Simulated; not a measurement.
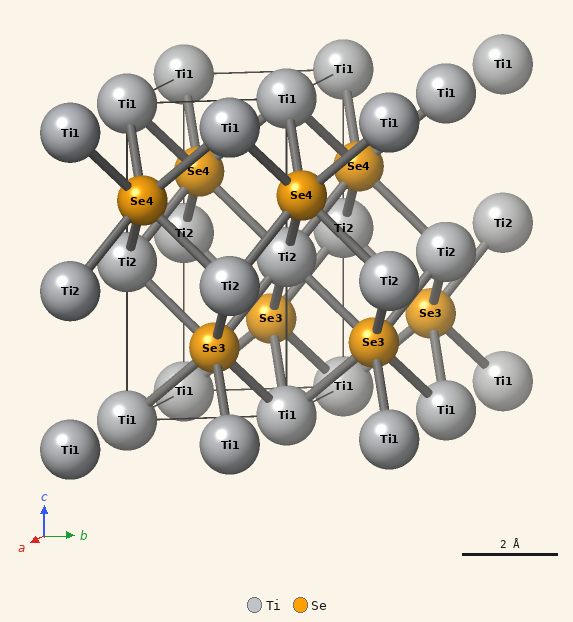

Fig. 1: The structure (ball-and-stick view of the cell of the calculation, repeated 2 × 2 × 1, seen slightly off an axis; atoms are numbered from 1 in the order of the input). An atom can appear more than once, as a periodic image. Near neighbours in the periodic cell (some may lie outside the picture): Ti has 6 Se at 2.61 Å; Se has 6 Ti at 2.61 Å.

# Single-point calculation, with input and output: TiSe

System: TiSe (P6₃/mmc, 4 atoms in the cell).
Method: DFT PBE, scalar-relativistic, plane waves, PAW, spin-polarised.

The structure was built on a prototype by a generator; it need not be a known phase. It belongs to a series of runs on one base structure; here: antiferromagnetic in the cell, signs +-. Figures and captions count atoms from 1; the log counts them from 0 in places.

Input file:
```yaml
crystal:
  lattice:
    - [3.4158915767, 0.0, 0.0]
    - [-1.7079457883, 2.958248882, 0.0]
    - [0.0, 0.0, 6.8225809747]
  atoms:
    - { symbol: Ti, position: [0.0, 0.0, 0.0], spin: 2.0 }
    - { symbol: Ti, position: [0.0, 0.0, 0.5], spin: -2.0 }
    - { symbol: Se, position: [0.3333333333, 0.6666666667, 0.25] }
    - { symbol: Se, position: [0.6666666667, 0.3333333333, 0.75] }
basis:
  ecutwfc: 420
  ecutrho_ratio: 4
kpoints:
  mp_grid: { grid: [12, 12, 6] }
hamiltonian:
  xc: pbe
scf:
  occupations: { method: gaussian, width: 0.05 }
output:
  forces: true
  stress: true
  eigenvalues: true
  populations: true
  write_density: true
  write_potential: true
  elf: true
  volumetric_format: npy
magnetization:
  spin_polarized: true
```

Run on 2 threads of Arm Neoverse V2, 24 GiB of memory available, shared host.

Run as:
```bash
dft run input.yaml --threads 2 --pin off --max-ram 2662MiB --backend cpu --events-out ev --progress --plain --runs-dir out
```

What the program printed:
```
Engine: dft, aarch64-unknown-linux-gnu
Pseudopotentials: kind: paw
Pseudopotential: Ti, paw, valence charge 12, recommended cutoff 420 eV (normal), Ti.paw
Pseudopotential: Se, paw, valence charge 16, recommended cutoff 420 eV (normal), Se.paw
Functional definition: PBE
  parameter kappa = 0.804
  parameter beta = 0.06672455060314922
  exchange = pbe_x(kappa = kappa, mu = beta*pi^2/3)
  correlation = pbe_c(beta = beta)
Crystal: 4 atoms, lattice volume = 68.943 Å³
Basis set: ecut = 420 eV, 1355 PW (Γ), exchange–correlation on 48×48×96 points (8 copies of the dense FFT grid, shifted against one another)
Bands: 36, of which v1, the nominal top of the filled ones, is band 28 counted from 1 (27 counted from 0)
Symmetry: 12 space group operations
Space group: P-3m1 (ITA 164), of the structure as read, at distance tolerance 4.1e-5 Å
Magnetic group: BNS 194.269 (UNI 1499), of the structure as read, at distance tolerance 4.1e-5 Å
k-points: 100 of 864
Non-local potential: Ti, projectors of the file, l = 0: 3, l = 1: 2, l = 2: 3, l = 3: 1
Non-local potential: Se, projectors of the file, l = 0: 2, l = 1: 2, l = 2: 3, l = 3: 1
PAW form: soft (Blöchl's): semilocal exchange-correlation on the pseudo side does not see the compensation charge
PAW one-centre angular grid: Ti, 590 points (default); XC on 64 Gauss nodes
PAW one-centre angular grid: Se, 590 points (default); XC on 64 Gauss nodes
Initial density: superposition of atomic densities (chi_scale 0.1, normalization cell, long waves kept (reshape's long-wave potential 0.00 eV rms))
Starting moments: Σ|m| = 4 μB on 2 of 4 sites
Starting magnetic order: altermagnet, g-wave, bulk spin-momentum locking; spin-degenerate planes through Γ normal to [0 0 1], [1 -1 0], [1 2 0], [2 1 0] of the run's lattice
Initial wavefunctions: pseudopotential atomic-orbital guess
Functional: x = pbe(κ = 0.804, μ = 0.2195149727645171), c = pbe(β = 0.06672455060314922)
SCF iter   1: F=—  HF=-15942.161624 eV  |F-HF|=—  |Δ(HF+E_count)|=         —  Δρ=7.22e-2 (↑7.22e-2 ↓7.22e-2)  dr2=5.16e0  dr2_m=2.52e0  M=-0.000 μB ∫|m|=0.802 μB  β_m=0.30  ethr=3.10e-3  ⟨swp⟩=5.5  Hψ=23609  notcnv=0
Mixer restart at iter 1: flushing history
preconditioner: auto → Kerker (q_TF=auto, 2.635 Å⁻¹)  [metal: Δε(μ)=0.026 eV  Ē_g=7.279 eV  σ=0.050 eV  W_gap=0.29  n_scr=22 (ndim 8)  ℏωp=20.0 eV  f_vac=0.000  D(μ)=1.25/eV (n_scr^D=2)]
spin=Collinear: Kerker preconditioning applied to the charge; magnetization (m = ρ↑ − ρ↓) channel mixes plain (no charge-response kernel on spin).
SCF iter   2: F=—  HF=-15942.374312 eV  |F-HF|=—  |Δ(HF+E_count)|=   2.13e-1  Δρ=5.17e-2 (↑5.17e-2 ↓5.17e-2)  dr2=2.49e0  dr2_m=1.35e0  M=0.000 μB ∫|m|=0.703 μB  β_m=0.65  ethr=3.10e-3  ⟨swp⟩=2.0  Hψ=10260  notcnv=0  defer=394
SCF iter   3: F=—  HF=-15941.875523 eV  |F-HF|=—  |Δ(HF+E_count)|=   4.99e-1  Δρ=8.31e-3 (↑8.31e-3 ↓8.31e-3)  dr2=7.82e-2  dr2_m=3.03e-2  M=-0.000 μB ∫|m|=0.287 μB  β_m=0.72  ethr=3.10e-3  ⟨swp⟩=3.0  Hψ=11047  notcnv=0  defer=394
SCF iter   4: F=—  HF=-15941.863922 eV  |F-HF|=—  |Δ(HF+E_count)|=   1.16e-2  Δρ=2.83e-3 (↑2.82e-3 ↓2.83e-3)  dr2=1.66e-2  dr2_m=1.18e-3  M=-0.000 μB ∫|m|=0.132 μB  β_m=0.86  ethr=1.40e-4  ⟨swp⟩=2.1  Hψ=11950  notcnv=0  defer=434
SCF iter   5: F=—  HF=-15941.873018 eV  |F-HF|=—  |Δ(HF+E_count)|=   9.10e-3  Δρ=8.87e-4 (↑8.87e-4 ↓8.74e-4)  dr2=7.28e-4  dr2_m=3.29e-4  M=-0.000 μB ∫|m|=0.064 μB  β_m=0.93  ethr=2.97e-5  ⟨swp⟩=2.2  Hψ=13210  notcnv=0  defer=434
SCF iter   6: F=—  HF=-15941.873512 eV  |F-HF|=—  |Δ(HF+E_count)|=   4.94e-4  Δρ=5.89e-4 (↑5.89e-4 ↓5.88e-4)  dr2=5.98e-4  dr2_m=8.45e-5  M=-0.000 μB ∫|m|=0.029 μB  β_m=0.89  ethr=1.30e-6  ⟨swp⟩=2.0  Hψ=12746  notcnv=0  defer=434
SCF iter   7: F=—  HF=-15941.873508 eV  |F-HF|=—  |Δ(HF+E_count)|=   3.93e-6  Δρ=2.62e-4 (↑2.59e-4 ↓2.62e-4)  dr2=4.41e-5  dr2_m=3.60e-5  M=-0.000 μB ∫|m|=0.021 μB  β_m=0.95  ethr=1.07e-6  ⟨swp⟩=2.0  Hψ=12462  notcnv=0  defer=434
SCF iter   8: F=—  HF=-15941.873534 eV  |F-HF|=—  |Δ(HF+E_count)|=   2.61e-5  Δρ=5.44e-5 (↑5.31e-5 ↓5.44e-5)  dr2=7.40e-6  dr2_m=6.33e-7  M=0.000 μB ∫|m|=0.004 μB  β_m=0.97  ethr=7.87e-8  ⟨swp⟩=2.1  Hψ=12406  notcnv=0  defer=434
SCF iter   9: F=—  HF=-15941.873536 eV  |F-HF|=—  |Δ(HF+E_count)|=   1.51e-6  Δρ=2.92e-5 (↑2.91e-5 ↓2.92e-5)  dr2=3.19e-7  dr2_m=4.82e-7  M=0.000 μB ∫|m|=0.002 μB  β_m=0.99  ethr=1.32e-8  ⟨swp⟩=2.0  Hψ=9113  notcnv=0  defer=434
SCF iter  10: F=—  HF=-15941.873536 eV  |F-HF|=—  |Δ(HF+E_count)|=   1.03e-7  Δρ=8.83e-6 (↑8.83e-6 ↓6.63e-6)  dr2=2.06e-8  dr2_m=3.55e-8  M=0.000 μB ∫|m|=0.001 μB  β_m=0.99  ethr=5.69e-10  ⟨swp⟩=2.0  Hψ=12834  notcnv=0  defer=434
SCF iter  11: F=—  HF=-15941.873536 eV  |F-HF|=—  |Δ(HF+E_count)|=   1.26e-8  Δρ=2.44e-6 (↑1.60e-6 ↓2.44e-6)  dr2=6.20e-9  dr2_m=1.45e-9  M=0.000 μB ∫|m|=0.000 μB  β_m=0.99  ethr=3.68e-11  ⟨swp⟩=2.0  Hψ=12835  notcnv=0  defer=434
SCF iter  12: F=—  HF=-15941.873536 eV  |F-HF|=—  |Δ(HF+E_count)|=   2.60e-9  Δρ=6.44e-7 (↑4.55e-7 ↓6.44e-7)  dr2=5.99e-10  dr2_m=1.10e-10  M=0.000 μB ∫|m|=0.000 μB  β_m=0.99  ethr=1.11e-11  ⟨swp⟩=2.0  Hψ=12789  notcnv=0  defer=434
SCF iter  13: F=-15941.873536 eV  HF=-15941.873536 eV  |F-HF|=4.36e-9  |Δ(HF+E_count)|=  3.35e-10  Δρ=7.99e-7 (↑6.60e-7 ↓7.99e-7)  dr2=4.53e-9  dr2_m=5.27e-12  M=0.000 μB ∫|m|=0.000 μB  ethr=1.07e-12  ⟨swp⟩=8.5  Hψ=36209  notcnv=0
SCF 1 converged in 13 iterations: F = -15941.873536 eV  dr2 = 4.53e-9
  greatest PAW one-centre occupation: 1.000 electrons in one spin orbital (limit 2), on the Se atom at site 3 (counted from 0), in its partial waves of l = 2
```

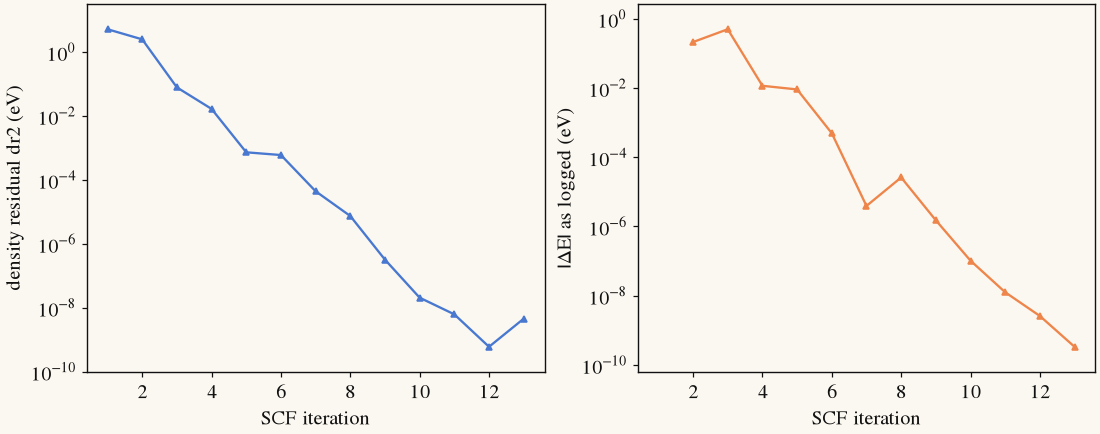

Fig. 2: Convergence of the self-consistent field: density residual dr2 and size of the energy change against the SCF iteration. The residual comes down, with one marked jump up, by a factor of about 8, at step 13.

```
WARN: the starting moments were not kept: the SCF closed with an absolute magnetisation of 1.2e-5 μB, where they sum to 4 μB in size (2 sites). That is at most 0.1 of that sum. Measured as dr2_m measures the in/out step, that magnetisation stands 3.0e-11 eV from none, at or under the dr2_threshold of 1.0e-7 eV: it is no larger than a step whose dr2_m would equal this threshold. The system may hold no moment; this SCF shows only that its start led to no more than that. To try another start: raise the starting moments (crystal.atoms[].spin, magnetization.per_species, magnetization.initial_magnetization, or on a non-collinear deck that types none of these the spinor_matrix: blocks that start its atoms; where the total moment is fixed, keep their sum and leave initial_magnetization as it is; typed ones take the place of any that the run laid by itself, positive ones on a crystal's lanthanoids without a Hubbard term where scf.initial_density.shell_occupations: [] is typed) or, if the notice of its spin-set hold's release reads "site moments contracting" or "site moments show no strong build", lengthen the hold (scf.mixing.spin_hold: { on: { confirm: 4 } }). Each may lead to a state that holds a moment. A second SCF, from the converged charge density, with the starting moments and any scf.initial_density.shell_occupations laid on it anew, would have followed, and was not run: the deck does not ask for one (magnetization.retry_lost_moments is false, the default). To let it run, set magnetization.retry_lost_moments: true and run the deck again, where that key's refused combinations let it; where memory then withholds it, that run's warning says so.
SCF converged after 13 iterations
Magnetization: 0.0000 μB (28.0000 up, 28.0000 down)
Absolute magnetization: 0.0000 μB (∫|ρ↑−ρ↓|, with the PAW one-centre terms)
Spin contamination: 0.0000 ħ² per cell (⟨S²⟩ above its minimum at these occupations)
Per-site moments (μB) at R_I (Å): [(4.502444152081111e-6, 1.0755627324425387), (-4.4898750783660305e-6, 1.075562732442539), (-1.7468828927666118e-9, 1.075562732442539), (-1.7468825989268947e-9, 1.0755627324425387)]
Free energy (F): -15941.873536 eV
Harris-Foulkes:  -15941.873536 eV  (|F-HF|=4.36e-9)
Internal energy: -15941.869753 eV  (E = F + TS)
E sigma→0 (E₀):  -15941.871645 eV
Entropy (-TS):   -0.003783 eV (-0.946 meV/atom)
Fermi energy:    14.403683 eV
--- Per-component energies (eV) ---
  E_band       = -918.166539
  E_kinetic    = 788.201635
  E_local      = -5704.776054  (includes V_loc(G=0)·N_el)
  E_nonlocal   = -1172.673318
  E_hartree    = 2761.156421
  E_xc         = -406.716594
  E_vxc        = -445.115342  (∫ρ·V_xc dr)
  E_paw        = -5919.538850  (= ΣΔE_a)
  E_vpaw       = 93.884353  (= ΣTr[D̂ρ^β])
  E_aug_tail   = -0.000927  (compensation charges beyond the density's cutoff)
  E_ewald      = -6287.522067
  E_smearing   = -0.003783  (= −TS)
  E_closure    = 0.000000  (closes the sum)
  Σ components = -15941.873536   (vs F -15941.873536, Δ=0.00e0)
--- Forces (eV/Å), atoms counted from 1 ---
  atom   1  Ti     0.00000000    -0.00000000     0.00000000
  atom   2  Ti    -0.00000000    -0.00000000     0.00000000
  atom   3  Se     0.00000000    -0.00000000     0.00002066
  atom   4  Se    -0.00000000     0.00000000    -0.00002066
  max |Σ_I F_I| component: 4.63e-18 eV/Å
--- Stress (GPa, compression-positive) ---
        0.000058      -0.000000       0.000000
       -0.000000       0.000058      -0.000000
        0.000000       0.000000       0.000362
  P = ⅓ Tr σ = 0.0002 GPa (0.002 kbar)
--- Band table (eV; the first three rows and the last of 200) ---
  k-point 0 ↑: bands = ["-42.9794", "-42.9727", "-34.3217", "-34.3217", "-34.3217", "-34.3217", "-34.3183", "-34.3180", "-34.3050", "-34.3050", "-34.3048", "-34.3048", "-19.3862", "-19.2789", "-19.2019", "-19.2019", "-19.1926", "-19.1926", "-1.2824", "-0.2526", "6.8794", "11.2092", "11.2092", "11.3389", "12.4413", "13.4550", "13.4550", "14.2054", "14.2054", "14.4239", "14.4239", "15.4395", "15.4395", "15.7124", "17.8189", "18.0829"]
  k-point 1 ↑: bands = ["-42.9790", "-42.9731", "-34.3217", "-34.3217", "-34.3217", "-34.3217", "-34.3183", "-34.3180", "-34.3049", "-34.3049", "-34.3048", "-34.3048", "-19.3791", "-19.2862", "-19.2013", "-19.2013", "-19.1932", "-19.1932", "-1.2246", "-0.3370", "7.0892", "10.6607", "11.2870", "11.2870", "12.9650", "13.0081", "13.0081", "14.4678", "14.4678", "14.6370", "14.6370", "15.4711", "15.4711", "15.4903", "17.8936", "17.8936"]
  k-point 2 ↑: bands = ["-42.9777", "-42.9744", "-34.3217", "-34.3217", "-34.3217", "-34.3217", "-34.3182", "-34.3181", "-34.3049", "-34.3049", "-34.3048", "-34.3048", "-19.3596", "-19.3059", "-19.1996", "-19.1996", "-19.1949", "-19.1949", "-1.0606", "-0.5528", "7.6767", "9.5876", "11.5181", "11.5181", "12.4045", "12.4045", "13.6732", "14.5904", "14.5904", "14.8835", "14.8835", "14.9679", "15.8911", "15.8911", "17.3764", "17.3764"]
  k-point 99 ↓: bands = ["-42.9631", "-42.9631", "-34.3226", "-34.3226", "-34.3220", "-34.3220", "-34.3166", "-34.3166", "-34.3032", "-34.3032", "-34.3031", "-34.3031", "-19.3010", "-19.3009", "-19.2842", "-19.2842", "-19.2829", "-19.2829", "0.6101", "0.6101", "8.4708", "8.4708", "8.7993", "8.7993", "9.6648", "9.6648", "13.9562", "13.9562", "15.6848", "15.6848", "15.8013", "15.8013", "16.0385", "16.0385", "18.1903", "18.1903"]
--- Löwdin populations: 4 sites ---
  site symbol       q [e]    m [muB]
     0     Ti     11.5756     0.0000
     1     Ti     11.5756    -0.0000
     2     Se     16.2610    -0.0000
     3     Se     16.2610    -0.0000
  spilling = 0.005836 (of n_electrons = 56.000000)
```

File populations.tsv:
```
# site	symbol	l	j	q_up	q_dn
# orbitals = lowdin
# n_electrons = 56.000000
# spilling = 0.005836
0	Ti	0_3S	-	0.976158	0.976158
0	Ti	0_4S	-	0.258173	0.258173
0	Ti	1_3P	-	2.997386	2.997386
0	Ti	2_3D	-	1.556102	1.556096
1	Ti	0_3S	-	0.976158	0.976158
1	Ti	0_4S	-	0.258173	0.258173
1	Ti	1_3P	-	2.997386	2.997386
1	Ti	2_3D	-	1.556079	1.556084
2	Se	0_4S	-	0.858306	0.858306
2	Se	1_4P	-	2.272333	2.272333
2	Se	2_3D	-	4.999853	4.999853
3	Se	0_4S	-	0.858306	0.858306
3	Se	1_4P	-	2.272333	2.272333
3	Se	2_3D	-	4.999853	4.999853
```

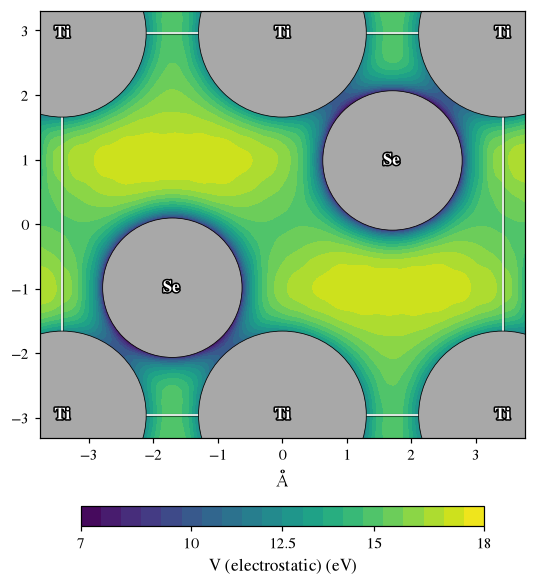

Fig. 3: Electrostatic potential energy of an electron on the (110) plane of the conventional cell. Grey discs, where drawn, cover atomic cores. Outside the cores the potential energy rises away from the atoms and is highest about 2.0 Å from the nearest atoms; outside the discs it spans about 10 eV, and its zero is arbitrary. In a PAW calculation such maps are meaningful between the atoms, not at the nuclei.

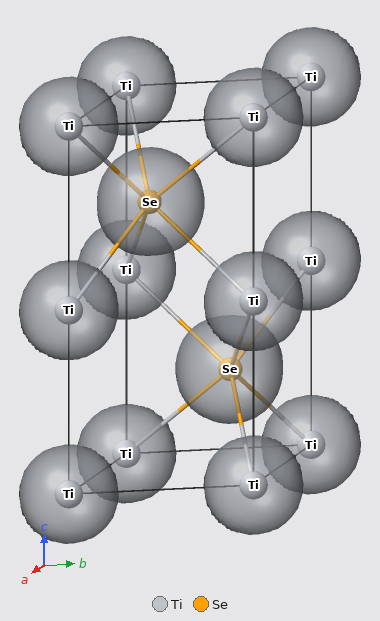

Fig. 4: Isosurface of the valence pseudo-density at 0.6 e/Å³ (grey), seen slightly off an axis. Sticks mark near contacts. The outline is the cell set on symmetry axes. At this value the density breaks into separate islands; it holds about 75 % of the electrons treated as valence (semicore included). It is pinched off along the Ti–Se (2.61 Å) contacts. On the grid the lowest density along these lines, outside the cores, is 0.31 e/Å³ (Ti–Se, 2.61 Å).

Key numbers:

- outcome: converged
- space group (tolerance 0.01 Å): P6₃/mmc (194)
- electrons treated: 56
- free energy: −15941.8735 eV
- Fermi energy: 14.404 eV
- gap on the k-point mesh: none (metallic)
- net moment of the cell: 0.00 μB
- integrated absolute moment: 0.00 μB
- pressure: 0.00 GPa
- largest force (length of the vector): under 0.001 eV/Å
- wall time: 48 s (CPU time 94 s)
- peak memory: 0.79 GiB

Remarks:

Warnings of the run: some starting moments were not kept.
